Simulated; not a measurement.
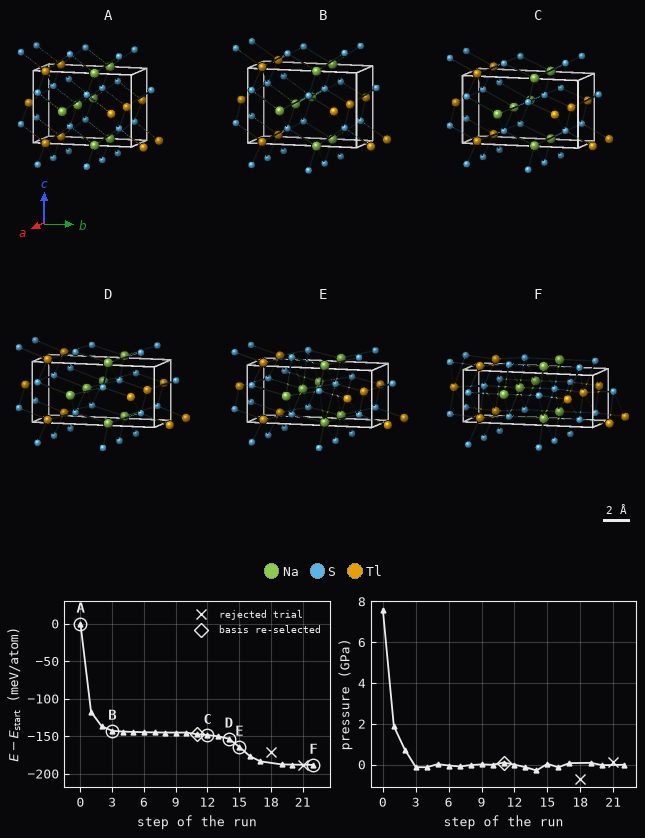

Frames of a relaxation of solid NaTlS$_{2}$ (a generated structure, set up in Pmn2_1), marked on the history of the run. The picture is a ball-and-stick view of the cell of the calculation, seen slightly off an axis.

These are results of an electronic-structure code, DFT, PBEsol, plane waves, PAW, not measurements. Settings: plane-wave cutoff 420 eV; k-point mesh 6 × 4 × 4; occupations fermi dirac; smearing width 0.03 eV; no spin polarisation; cell and atoms relaxed; force threshold 0.01 eV/Å; at most 120 steps.

### Describe the path.

The run was cut off at its time limit before the relaxation converged, so the last structure is only a point on the way. After 19 accepted moves (22 points after the start) the energy has fallen by 188 meV per atom. The largest force component goes from 1.4 to 0.034 eV/Å. Pressure: 7.60 GPa at the start and −0.01 GPa at the end. The line search rejected the trial steps at points 18, 21 of the run. The SCF was repeated once at an unchanged geometry on a basis and grid sized afresh for the cell, which shifted the energy by 2.1 meV per atom at most. The largest moves relative to the cell, 0.55 Å, are those of Na atoms. Largest moves by element: Na 0.55 Å, S 0.53 Å, Tl 0.38 Å. The volume changes by −3.3 %, with a 4.062 → 4.117 Å (+1.4 %), b 8.124 → 10.734 Å (+32.1 %), c 5.745 → 4.148 Å (−27.8 %). Near-neighbour distances that change, for instance: Na–S 4.763 → 2.953 Å, S–Tl 4.763 → 3.085 Å, Na–S 2.488 → 2.960 Å, Na–S 2.488 → 2.911 Å. New bonds form: Na–S (4.76 → 2.95 Å). Bond angles that change, for instance: S–Na–S 109.5° → 178.9°, Na–S–Tl 109.5° → 174.9°, Na–S–Tl 109.5° → 174.5°. The space group stays Pmn2_1 (No. 31). From step 0 to 3: S atoms move most (0.20 Å), volume +19.2 %, energy −143 meV per atom. From step 3 to 12: Na and S and Tl atoms move most (0.09 Å), volume −2.1 %, energy −5.6 meV per atom. From step 12 to 14: Na atoms move most (0.14 Å), volume −5.2 %, energy −4.9 meV per atom. From step 14 to 15: S atoms move most (0.09 Å), volume −4.0 %, energy −10.8 meV per atom. From step 15 to 22: Na and S atoms move most (0.33 Å), volume −9.1 %, energy −24.1 meV per atom.

| step | E − E(0), meV/atom | largest force component, eV/Å | pressure, GPa | volume, Å³/atom | note |
| --- | --- | --- | --- | --- | --- |
| 0 | 0.00 | 1.4030 | 7.60 | 23.699 |  |
| 1 | -117.61 | 0.4496 | 1.88 | 26.477 |  |
| 2 | -136.67 | 0.1752 | 0.74 | 27.566 |  |
| 3 | -142.77 | 0.1052 | -0.13 | 28.250 |  |
| 4 | -143.81 | 0.0299 | -0.13 | 28.281 |  |
| 5 | -144.28 | 0.0683 | 0.02 | 28.220 |  |
| 6 | -144.60 | 0.0300 | -0.05 | 28.209 |  |
| 7 | -144.89 | 0.0291 | -0.09 | 28.170 |  |
| 8 | -145.09 | 0.0155 | -0.03 | 28.012 |  |
| 9 | -145.13 | 0.0119 | 0.01 | 27.933 |  |
| 10 | -145.14 | 0.0095 | -0.01 | 27.912 |  |
| 11 | -147.28 | 0.0122 | 0.10 | 27.912 | same geometry, new basis |
| 12 | -148.39 | 0.0531 | 0.00 | 27.662 |  |
| 13 | -150.04 | 0.1259 | -0.13 | 27.054 |  |
| 14 | -153.24 | 0.3314 | -0.29 | 26.233 |  |
| 15 | -164.06 | 0.1799 | 0.04 | 25.197 |  |
| 16 | -176.55 | 0.1879 | -0.13 | 23.967 |  |
| 17 | -183.51 | 0.3454 | 0.07 | 23.442 |  |
| 18 | -171.17 | 0.2226 | -0.71 | 23.561 | rejected |
| 19 | -187.53 | 0.0587 | 0.08 | 22.901 |  |
| 20 | -187.84 | 0.1319 | -0.03 | 22.984 |  |
| 21 | -187.79 | 0.0963 | 0.11 | 22.856 | rejected |
| 22 | -188.18 | 0.0335 | -0.01 | 22.911 |  |

Timing: the PBEsol relaxation behind this (8 atoms in its input) was stopped at its time limit after 5.8 min of wall time on 4 threads of Intel Xeon at 2.5 GHz (Skylake/Cascade Lake), with a peak memory of 0.71 GiB. Launch command: `dft run input.yaml --threads 4 --pin off --max-ram 4608MiB --backend cpu --events-out ev --progress --plain --runs-dir out`. The host was shared, and the program was a development build.
